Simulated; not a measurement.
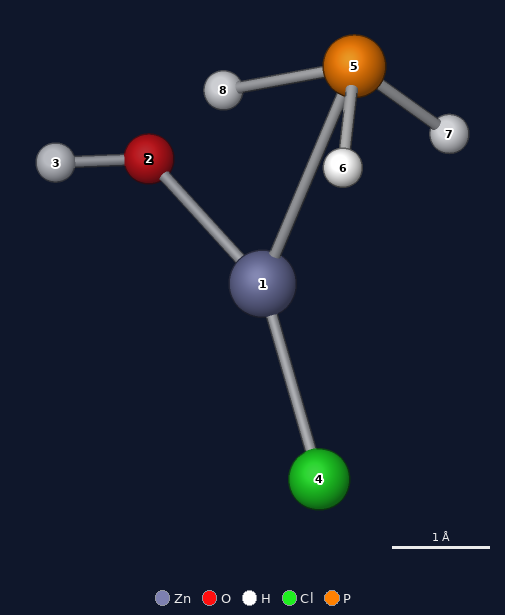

The structure as given in the input (ball-and-stick view, seen at a tilt; atoms are numbered from 1 in the order of the input). Sticks mark near contacts.

**ZnPH4ClO: molecular dynamics (part 1 of 3)**

ZnPH4ClO, computed with RKS PBE0-D4/def2-SVP.

It belongs to a series of runs on one base structure; here: dynamics from the highest image of the converged band. Figures and captions count atoms from 1; the log counts them from 0 in places.

The input
```yaml
crystal:
  periodic: [false, false, false]
  atoms:
    - { symbol: Zn, position_ang: [0.457102, 0.00894, 0.06117] }
    - { symbol: O, position_ang: [-0.168754, 0.372556, 1.812078] }
    - { symbol: H, position_ang: [-0.739704, -0.214985, 2.324952] }
    - { symbol: Cl, position_ang: [0.092581, -0.58532, -1.941784] }
    - { symbol: P, position_ang: [2.713686, 0.53399, 1.345328] }
    - { symbol: H, position_ang: [2.806022, -0.637292, 0.520229] }
    - { symbol: H, position_ang: [2.495895, 1.419978, 0.237144] }
    - { symbol: H, position_ang: [1.163675, 0.410735, 1.934684] }
basis:
  gaussian: { orbitals: def2-SVP }
hamiltonian:
  xc: pbe0
  dispersion: d4
md:
  timestep: 0.5
  n_steps: 200
  ensemble: nve
  temperature: 100.0
  initial_velocities: maxwell_boltzmann
  seed: 8093
```

Machine: 2 threads of Arm Neoverse N1, 24 GiB of memory available, shared host.

Launched with:
```bash
dft run input.yaml --threads 2 --pin off --max-ram 3072MiB --backend cpu --events-out ev --progress --plain --runs-dir out
```

What the program printed
```
Engine: dft, aarch64-unknown-linux-gnu
Functional definition: PBE0
  parameter a = 0.25
  parameter kappa = 0.804
  parameter beta = 0.06672455060314922
  exchange = (1 - a)*pbe_x(kappa = kappa, mu = beta*pi^2/3) + a*exact_x
  correlation = pbe_c(beta = beta)
1020 factors; integrals over basis functions are off by at most 3.1e-4 eV
mean field evaluation 1: about -72306.9127 eV, gradient 5.5e1 eV
mean field evaluation 2: about -72292.9787 eV, gradient 1.0e2 eV
mean field evaluation 4: about -72312.1822 eV, gradient 5.8e0 eV
mean field evaluation 8: about -72312.3130 eV, gradient 4.2e-2 eV
mean field evaluation 16: about -72312.3130 eV, gradient 8.3e-6 eV
mean field -72312.31298607 eV, -2657.4284871917 hartree, gradient 8.3e-6 eV, S^2 0.000000; 0 other end points of the search recorded, 0 dependent functions left out
the calculation of the forces begins
reference -72312.31301671 eV, -2657.4284883179 hartree; 37, 37 occupied and 64, 64 virtual orbitals, 1020 factors
md step     0: t =     0.00 fs  T =   100.0 K  F+E_penalty+E_count = -72312.46942825 eV  E_kin = 0.077556 eV  conserved = -72312.39187225 eV  (27 SCF iters)
these checks for a lower state are left out or cut short: starts, cluster_reference, orbital_swaps, neighbouring_geometries, increment
1020 factors; integrals over basis functions are off by at most 3.0e-4 eV
mean field -72312.31184101 eV, -2657.4284451118 hartree, gradient 1.9e-5 eV, S^2 0.000000; 0 other end points of the search recorded, 0 dependent functions left out
the calculation of the forces begins
reference -72312.31187165 eV, -2657.4284462377 hartree; 37, 37 occupied and 64, 64 virtual orbitals, 1020 factors
md step     1: t =     0.50 fs  T =    98.5 K  F+E_penalty+E_count = -72312.46822734 eV  E_kin = 0.076378 eV  conserved = -72312.39184927 eV  (25 SCF iters)
[... from here on the SCF iterations and repeated set-up lines of each step are left out, up to the last step ...]
md step     2: t =     1.00 fs  T =    94.8 K  F+E_penalty+E_count = -72312.46531929 eV  E_kin = 0.073523 eV  conserved = -72312.39179668 eV  (25 SCF iters)
md step     3: t =     1.50 fs  T =    90.0 K  F+E_penalty+E_count = -72312.46150733 eV  E_kin = 0.069774 eV  conserved = -72312.39173310 eV  (25 SCF iters)
md step     4: t =     2.00 fs  T =    85.2 K  F+E_penalty+E_count = -72312.45776951 eV  E_kin = 0.066090 eV  conserved = -72312.39167985 eV  (25 SCF iters)
md step     5: t =     2.50 fs  T =    81.6 K  F+E_penalty+E_count = -72312.45493281 eV  E_kin = 0.063282 eV  conserved = -72312.39165050 eV  (25 SCF iters)
md step     6: t =     3.00 fs  T =    79.7 K  F+E_penalty+E_count = -72312.45346228 eV  E_kin = 0.061817 eV  conserved = -72312.39164544 eV  (25 SCF iters)
md step     7: t =     3.50 fs  T =    79.7 K  F+E_penalty+E_count = -72312.45345010 eV  E_kin = 0.061796 eV  conserved = -72312.39165415 eV  (25 SCF iters)
md step     8: t =     4.00 fs  T =    81.4 K  F+E_penalty+E_count = -72312.45477125 eV  E_kin = 0.063108 eV  conserved = -72312.39166323 eV  (25 SCF iters)
md step     9: t =     4.50 fs  T =    84.6 K  F+E_penalty+E_count = -72312.45728523 eV  E_kin = 0.065620 eV  conserved = -72312.39166497 eV  (25 SCF iters)
md step    10: t =     5.00 fs  T =    89.4 K  F+E_penalty+E_count = -72312.46096030 eV  E_kin = 0.069301 eV  conserved = -72312.39165916 eV  (26 SCF iters)
md step    11: t =     5.50 fs  T =    95.7 K  F+E_penalty+E_count = -72312.46587670 eV  E_kin = 0.074224 eV  conserved = -72312.39165261 eV  (26 SCF iters)
md step    12: t =     6.00 fs  T =   103.8 K  F+E_penalty+E_count = -72312.47213494 eV  E_kin = 0.080483 eV  conserved = -72312.39165181 eV  (31 SCF iters)
md step    13: t =     6.50 fs  T =   113.6 K  F+E_penalty+E_count = -72312.47975454 eV  E_kin = 0.088095 eV  conserved = -72312.39165962 eV  (31 SCF iters)
md step    14: t =     7.00 fs  T =   125.0 K  F+E_penalty+E_count = -72312.48863093 eV  E_kin = 0.096958 eV  conserved = -72312.39167291 eV  (31 SCF iters)
md step    15: t =     7.50 fs  T =   137.8 K  F+E_penalty+E_count = -72312.49858793 eV  E_kin = 0.106904 eV  conserved = -72312.39168354 eV  (31 SCF iters)
md step    16: t =     8.00 fs  T =   151.9 K  F+E_penalty+E_count = -72312.50951012 eV  E_kin = 0.117827 eV  conserved = -72312.39168266 eV  (31 SCF iters)
md step    17: t =     8.50 fs  T =   167.4 K  F+E_penalty+E_count = -72312.52148897 eV  E_kin = 0.129822 eV  conserved = -72312.39166745 eV  (30 SCF iters)
md step    18: t =     9.00 fs  T =   184.7 K  F+E_penalty+E_count = -72312.53487854 eV  E_kin = 0.143230 eV  conserved = -72312.39164868 eV  (30 SCF iters)
md step    19: t =     9.50 fs  T =   204.4 K  F+E_penalty+E_count = -72312.55014853 eV  E_kin = 0.158494 eV  conserved = -72312.39165482 eV  (27 SCF iters)
md step    20: t =    10.00 fs  T =   226.6 K  F+E_penalty+E_count = -72312.56747464 eV  E_kin = 0.175745 eV  conserved = -72312.39172915 eV  (30 SCF iters)
md step    21: t =    10.50 fs  T =   250.4 K  F+E_penalty+E_count = -72312.58612855 eV  E_kin = 0.194216 eV  conserved = -72312.39191234 eV  (30 SCF iters)
md step    22: t =    11.00 fs  T =   273.0 K  F+E_penalty+E_count = -72312.60392941 eV  E_kin = 0.211717 eV  conserved = -72312.39221250 eV  (30 SCF iters)
md step    23: t =    11.50 fs  T =   289.7 K  F+E_penalty+E_count = -72312.61721983 eV  E_kin = 0.224657 eV  conserved = -72312.39256331 eV  (30 SCF iters)
md step    24: t =    12.00 fs  T =   295.4 K  F+E_penalty+E_count = -72312.62193203 eV  E_kin = 0.229130 eV  conserved = -72312.39280167 eV  (30 SCF iters)
md step    25: t =    12.50 fs  T =   287.9 K  F+E_penalty+E_count = -72312.61599486 eV  E_kin = 0.223282 eV  conserved = -72312.39271327 eV  (30 SCF iters)
md step    26: t =    13.00 fs  T =   270.9 K  F+E_penalty+E_count = -72312.60228245 eV  E_kin = 0.210087 eV  conserved = -72312.39219520 eV  (30 SCF iters)
md step    27: t =    13.50 fs  T =   255.6 K  F+E_penalty+E_count = -72312.58969818 eV  E_kin = 0.198235 eV  conserved = -72312.39146355 eV  (30 SCF iters)
md step    28: t =    14.00 fs  T =   256.1 K  F+E_penalty+E_count = -72312.58965355 eV  E_kin = 0.198624 eV  conserved = -72312.39102970 eV  (30 SCF iters)
md step    29: t =    14.50 fs  T =   280.2 K  F+E_penalty+E_count = -72312.60863411 eV  E_kin = 0.217350 eV  conserved = -72312.39128409 eV  (30 SCF iters)
md step    30: t =    15.00 fs  T =   323.2 K  F+E_penalty+E_count = -72312.64275784 eV  E_kin = 0.250673 eV  conserved = -72312.39208436 eV  (30 SCF iters)
md step    31: t =    15.50 fs  T =   370.0 K  F+E_penalty+E_count = -72312.67987010 eV  E_kin = 0.286976 eV  conserved = -72312.39289424 eV  (30 SCF iters)
md step    32: t =    16.00 fs  T =   404.9 K  F+E_penalty+E_count = -72312.70729305 eV  E_kin = 0.314012 eV  conserved = -72312.39328147 eV  (30 SCF iters, 3 dispersion substeps)
md step    33: t =    16.50 fs  T =   419.3 K  F+E_penalty+E_count = -72312.71836518 eV  E_kin = 0.325190 eV  conserved = -72312.39317472 eV  (30 SCF iters, 3 dispersion substeps)
md step    34: t =    17.00 fs  T =   414.1 K  F+E_penalty+E_count = -72312.71389730 eV  E_kin = 0.321148 eV  conserved = -72312.39274929 eV  (30 SCF iters, 3 dispersion substeps)
md step    35: t =    17.50 fs  T =   396.6 K  F+E_penalty+E_count = -72312.69984407 eV  E_kin = 0.307624 eV  conserved = -72312.39221991 eV  (30 SCF iters, 3 dispersion substeps)
md step    36: t =    18.00 fs  T =   377.0 K  F+E_penalty+E_count = -72312.68411502 eV  E_kin = 0.292381 eV  conserved = -72312.39173399 eV  (30 SCF iters, 3 dispersion substeps)
md step    37: t =    18.50 fs  T =   364.7 K  F+E_penalty+E_count = -72312.67421466 eV  E_kin = 0.282850 eV  conserved = -72312.39136503 eV  (27 SCF iters, 3 dispersion substeps)
md step    38: t =    19.00 fs  T =   367.2 K  F+E_penalty+E_count = -72312.67595411 eV  E_kin = 0.284811 eV  conserved = -72312.39114277 eV  (31 SCF iters, 3 dispersion substeps)
md step    39: t =    19.50 fs  T =   389.1 K  F+E_penalty+E_count = -72312.69285730 eV  E_kin = 0.301774 eV  conserved = -72312.39108305 eV  (25 SCF iters, 3 dispersion substeps)
md step    40: t =    20.00 fs  T =   431.5 K  F+E_penalty+E_count = -72312.72585060 eV  E_kin = 0.334648 eV  conserved = -72312.39120238 eV  (31 SCF iters, 3 dispersion substeps)
md step    41: t =    20.50 fs  T =   491.9 K  F+E_penalty+E_count = -72312.77299702 eV  E_kin = 0.381474 eV  conserved = -72312.39152321 eV  (30 SCF iters, 3 dispersion substeps)
md step    42: t =    21.00 fs  T =   563.7 K  F+E_penalty+E_count = -72312.82921290 eV  E_kin = 0.437149 eV  conserved = -72312.39206420 eV  (30 SCF iters, 3 dispersion substeps)
md step    43: t =    21.50 fs  T =   636.1 K  F+E_penalty+E_count = -72312.88614611 eV  E_kin = 0.493344 eV  conserved = -72312.39280230 eV  (30 SCF iters, 3 dispersion substeps)
md step    44: t =    22.00 fs  T =   695.2 K  F+E_penalty+E_count = -72312.93279716 eV  E_kin = 0.539197 eV  conserved = -72312.39360045 eV  (30 SCF iters, 3 dispersion substeps)
md step    45: t =    22.50 fs  T =   727.0 K  F+E_penalty+E_count = -72312.95793518 eV  E_kin = 0.563806 eV  conserved = -72312.39412924 eV  (30 SCF iters, 3 dispersion substeps)
md step    46: t =    23.00 fs  T =   723.8 K  F+E_penalty+E_count = -72312.95525983 eV  E_kin = 0.561345 eV  conserved = -72312.39391441 eV  (30 SCF iters, 3 dispersion substeps)
md step    47: t =    23.50 fs  T =   693.0 K  F+E_penalty+E_count = -72312.93016428 eV  E_kin = 0.537455 eV  conserved = -72312.39270893 eV  (30 SCF iters, 3 dispersion substeps)
md step    48: t =    24.00 fs  T =   659.3 K  F+E_penalty+E_count = -72312.90241102 eV  E_kin = 0.511350 eV  conserved = -72312.39106110 eV  (30 SCF iters, 3 dispersion substeps)
md step    49: t =    24.50 fs  T =   653.6 K  F+E_penalty+E_count = -72312.89716477 eV  E_kin = 0.506925 eV  conserved = -72312.39023983 eV  (30 SCF iters, 3 dispersion substeps)
md step    50: t =    25.00 fs  T =   690.6 K  F+E_penalty+E_count = -72312.92660539 eV  E_kin = 0.535606 eV  conserved = -72312.39099983 eV  (30 SCF iters, 3 dispersion substeps)
md step    51: t =    25.50 fs  T =   756.6 K  F+E_penalty+E_count = -72312.97940942 eV  E_kin = 0.586756 eV  conserved = -72312.39265348 eV  (30 SCF iters, 3 dispersion substeps)
md step    52: t =    26.00 fs  T =   820.7 K  F+E_penalty+E_count = -72313.03041750 eV  E_kin = 0.636514 eV  conserved = -72312.39390387 eV  (30 SCF iters, 3 dispersion substeps)
md step    53: t =    26.50 fs  T =   857.8 K  F+E_penalty+E_count = -72313.05943353 eV  E_kin = 0.665300 eV  conserved = -72312.39413325 eV  (30 SCF iters, 3 dispersion substeps)
md step    54: t =    27.00 fs  T =   860.8 K  F+E_penalty+E_count = -72313.06117281 eV  E_kin = 0.667608 eV  conserved = -72312.39356524 eV  (30 SCF iters, 3 dispersion substeps)
md step    55: t =    27.50 fs  T =   838.4 K  F+E_penalty+E_count = -72313.04291216 eV  E_kin = 0.650209 eV  conserved = -72312.39270359 eV  (30 SCF iters, 3 dispersion substeps)
md step    56: t =    28.00 fs  T =   806.3 K  F+E_penalty+E_count = -72313.01724477 eV  E_kin = 0.625325 eV  conserved = -72312.39192011 eV  (28 SCF iters, 3 dispersion substeps)
md step    57: t =    28.50 fs  T =   779.9 K  F+E_penalty+E_count = -72312.99620827 eV  E_kin = 0.604831 eV  conserved = -72312.39137727 eV  (30 SCF iters, 3 dispersion substeps)
md step    58: t =    29.00 fs  T =   770.2 K  F+E_penalty+E_count = -72312.98841788 eV  E_kin = 0.597314 eV  conserved = -72312.39110424 eV  (30 SCF iters, 3 dispersion substeps)
md step    59: t =    29.50 fs  T =   782.9 K  F+E_penalty+E_count = -72312.99830848 eV  E_kin = 0.607217 eV  conserved = -72312.39109103 eV  (30 SCF iters, 3 dispersion substeps)
md step    60: t =    30.00 fs  T =   818.5 K  F+E_penalty+E_count = -72313.02613538 eV  E_kin = 0.634789 eV  conserved = -72312.39134622 eV  (30 SCF iters, 3 dispersion substeps)
md step    61: t =    30.50 fs  T =   871.6 K  F+E_penalty+E_count = -72313.06786804 eV  E_kin = 0.675970 eV  conserved = -72312.39189812 eV  (30 SCF iters, 3 dispersion substeps)
md step    62: t =    31.00 fs  T =   931.2 K  F+E_penalty+E_count = -72313.11495161 eV  E_kin = 0.722217 eV  conserved = -72312.39273472 eV  (30 SCF iters, 3 dispersion substeps)
md step    63: t =    31.50 fs  T =   981.5 K  F+E_penalty+E_count = -72313.15487210 eV  E_kin = 0.761190 eV  conserved = -72312.39368206 eV  (30 SCF iters, 3 dispersion substeps)
md step    64: t =    32.00 fs  T =  1005.7 K  F+E_penalty+E_count = -72313.17426282 eV  E_kin = 0.779969 eV  conserved = -72312.39429362 eV  (30 SCF iters, 3 dispersion substeps)
md step    65: t =    32.50 fs  T =   995.3 K  F+E_penalty+E_count = -72313.16584742 eV  E_kin = 0.771881 eV  conserved = -72312.39396641 eV  (30 SCF iters, 3 dispersion substeps)
md step    66: t =    33.00 fs  T =   959.8 K  F+E_penalty+E_count = -72313.13689712 eV  E_kin = 0.744374 eV  conserved = -72312.39252291 eV  (30 SCF iters, 3 dispersion substeps)
md step    67: t =    33.50 fs  T =   927.9 K  F+E_penalty+E_count = -72313.11053333 eV  E_kin = 0.719647 eV  conserved = -72312.39088635 eV  (30 SCF iters, 3 dispersion substeps)
md step    68: t =    34.00 fs  T =   929.4 K  F+E_penalty+E_count = -72313.11137071 eV  E_kin = 0.720796 eV  conserved = -72312.39057501 eV  (30 SCF iters, 3 dispersion substeps)
md step    69: t =    34.50 fs  T =   969.6 K  F+E_penalty+E_count = -72313.14394167 eV  E_kin = 0.751994 eV  conserved = -72312.39194772 eV  (29 SCF iters, 3 dispersion substeps)
md step    70: t =    35.00 fs  T =  1023.9 K  F+E_penalty+E_count = -72313.18777010 eV  E_kin = 0.794057 eV  conserved = -72312.39371300 eV  (30 SCF iters, 3 dispersion substeps)
md step    71: t =    35.50 fs  T =  1058.5 K  F+E_penalty+E_count = -72313.21550433 eV  E_kin = 0.820969 eV  conserved = -72312.39453533 eV  (30 SCF iters, 3 dispersion substeps)
md step    72: t =    36.00 fs  T =  1055.4 K  F+E_penalty+E_count = -72313.21271490 eV  E_kin = 0.818508 eV  conserved = -72312.39420716 eV  (30 SCF iters, 3 dispersion substeps)
md step    73: t =    36.50 fs  T =  1017.4 K  F+E_penalty+E_count = -72313.18229039 eV  E_kin = 0.789021 eV  conserved = -72312.39326954 eV  (30 SCF iters, 3 dispersion substeps)
md step    74: t =    37.00 fs  T =   960.6 K  F+E_penalty+E_count = -72313.13728155 eV  E_kin = 0.745009 eV  conserved = -72312.39227291 eV  (30 SCF iters, 3 dispersion substeps)
md step    75: t =    37.50 fs  T =   904.0 K  F+E_penalty+E_count = -72313.09261018 eV  E_kin = 0.701115 eV  conserved = -72312.39149494 eV  (26 SCF iters, 3 dispersion substeps)
md step    76: t =    38.00 fs  T =   863.1 K  F+E_penalty+E_count = -72313.06037451 eV  E_kin = 0.669360 eV  conserved = -72312.39101485 eV  (29 SCF iters, 3 dispersion substeps)
md step    77: t =    38.50 fs  T =   847.6 K  F+E_penalty+E_count = -72313.04817891 eV  E_kin = 0.657329 eV  conserved = -72312.39084973 eV  (25 SCF iters, 3 dispersion substeps)
md step    78: t =    39.00 fs  T =   860.8 K  F+E_penalty+E_count = -72313.05861623 eV  E_kin = 0.667590 eV  conserved = -72312.39102619 eV  (25 SCF iters, 3 dispersion substeps)
md step    79: t =    39.50 fs  T =   899.0 K  F+E_penalty+E_count = -72313.08881294 eV  E_kin = 0.697234 eV  conserved = -72312.39157930 eV  (30 SCF iters, 3 dispersion substeps)
md step    80: t =    40.00 fs  T =   951.0 K  F+E_penalty+E_count = -72313.13004718 eV  E_kin = 0.737555 eV  conserved = -72312.39249244 eV  (30 SCF iters, 3 dispersion substeps)
md step    81: t =    40.50 fs  T =   999.0 K  F+E_penalty+E_count = -72313.16836865 eV  E_kin = 0.774782 eV  conserved = -72312.39358704 eV  (30 SCF iters, 3 dispersion substeps)
md step    82: t =    41.00 fs  T =  1023.0 K  F+E_penalty+E_count = -72313.18782777 eV  E_kin = 0.793417 eV  conserved = -72312.39441076 eV  (30 SCF iters, 3 dispersion substeps)
md step    83: t =    41.50 fs  T =  1010.1 K  F+E_penalty+E_count = -72313.17767907 eV  E_kin = 0.783372 eV  conserved = -72312.39430749 eV  (29 SCF iters, 3 dispersion substeps)
md step    84: t =    42.00 fs  T =   965.7 K  F+E_penalty+E_count = -72313.14187569 eV  E_kin = 0.748935 eV  conserved = -72312.39294097 eV  (30 SCF iters, 3 dispersion substeps)
md step    85: t =    42.50 fs  T =   917.6 K  F+E_penalty+E_count = -72313.10275512 eV  E_kin = 0.711683 eV  conserved = -72312.39107185 eV  (30 SCF iters, 3 dispersion substeps)
md step    86: t =    43.00 fs  T =   900.5 K  F+E_penalty+E_count = -72313.08870946 eV  E_kin = 0.698376 eV  conserved = -72312.39033352 eV  (31 SCF iters, 3 dispersion substeps)
md step    87: t =    43.50 fs  T =   927.3 K  F+E_penalty+E_count = -72313.11065989 eV  E_kin = 0.719205 eV  conserved = -72312.39145440 eV  (30 SCF iters, 3 dispersion substeps)
```

Timing: the PBE0-D4/def2-SVP dynamics run behind this (8 atoms in its input) took 16 min (wall time) on 2 threads of Arm Neoverse N1. The machine was shared, so the time is rough. The program was a development build.
